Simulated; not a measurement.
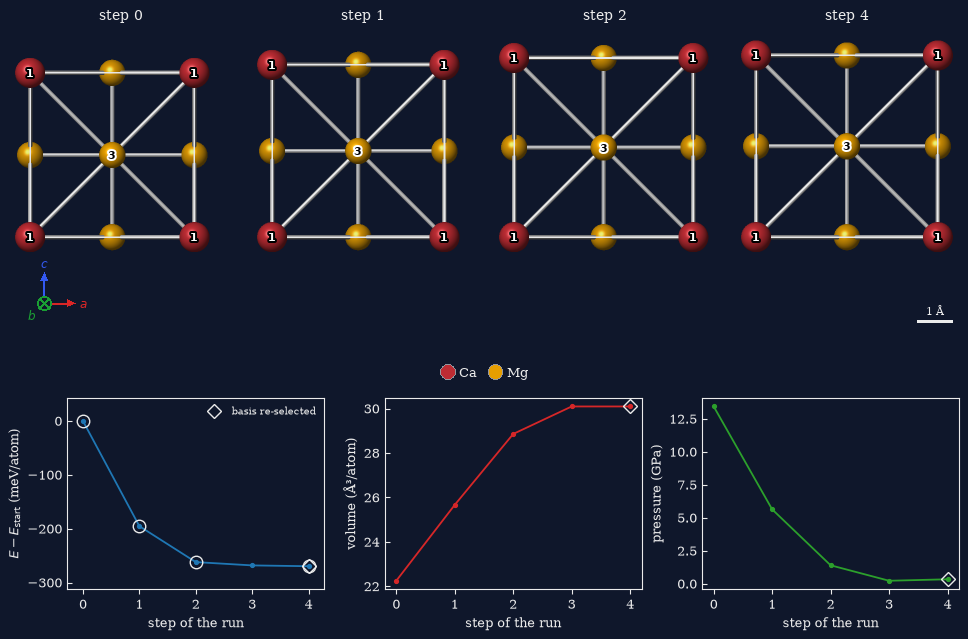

Frames of a relaxation of crystalline CaMg$_{4}$ (a generated structure, set up in Pm-3m) (coarse preliminary run), marked on the history of the run. Style: ball-and-stick. Shown: the cell of the calculation, along the b axis.

Method: DFT PBE, scalar-relativistic, plane waves, PAW.

Input file:
```yaml
crystal:
  lattice:
    - [4.80966921, 0.0, 0.0]
    - [0.0, 4.80966921, 0.0]
    - [0.0, 0.0, 4.80966921]
  atoms:
    - { symbol: Ca, position: [0.0, 0.0, 0.0] }
    - { symbol: Mg, position: [0.0, 0.5, 0.5] }
    - { symbol: Mg, position: [0.5, 0.0, 0.5] }
    - { symbol: Mg, position: [0.5, 0.5, 0.0] }
    - { symbol: Mg, position: [0.5, 0.5, 0.5] }
basis:
  ecutwfc: 420
kpoints:
  mp_grid: { grid: [4, 4, 4] }
hamiltonian:
  xc: pbe
scf:
  occupations: { method: gaussian, width: 0.1 }
  lower_state_search: "off"
output:
  forces: true
  stress: true
  eigenvalues: true
relax:
  adjacent_minimum: "off"
  f_tol: 0.04
  max_steps: 70
  cell: { stress_tol: 0.4 }
```

Command:
```bash
dft run input.yaml --threads 1 --pin off --max-ram 2048MiB --backend cpu --events-out ev --progress --plain --runs-dir out
```

> Describe the path.

The atoms keep their places relative to the cell (all moves are under 0.005 Å). Cell: a = b = c 4.810 → 5.319 Å (+10.6 %). Volume +35.3 %. Among the contacts that change: Ca1–Mg2 3.401 → 3.761 Å, Mg2–Mg5 2.405 → 2.660 Å. The space group stays Pm-3m (No. 221). Over 3 accepted moves (4 points after the start) the energy falls by 270 meV per atom. All forces vanish by symmetry, so only the cell relaxes. Pressure: 13.44 GPa at the start and 0.34 GPa at the end. The SCF was repeated once at an unchanged geometry on a basis and grid sized afresh for the cell, which shifted the energy by 1.5 meV per atom at most. Energy changes below include the shifts from bases selected anew. From step 0 to 1: volume +15.3 %, energy −195 meV per atom. From step 1 to 2: volume +12.4 %, energy −66.6 meV per atom. From step 2 to 4: volume +4.3 %, energy −7.7 meV per atom.

| step | E − E(0), meV/atom | pressure, GPa | volume, Å³/atom | note |
| --- | --- | --- | --- | --- |
| 0 | 0.00 | 13.44 | 22.252 |  |
| 1 | -195.23 | 5.64 | 25.668 |  |
| 2 | -261.85 | 1.40 | 28.860 |  |
| 3 | -268.00 | 0.23 | 30.098 |  |
| 4 | -269.53 | 0.34 | 30.098 | same geometry, new basis |

Run time: the PBE cell relaxation behind this (5 atoms in its input) took 10 s of wall time on one thread of Intel Xeon Platinum 8259CL (Skylake/Cascade Lake), with a peak memory of 0.42 GiB. The host was shared with other jobs. The program was a development build.
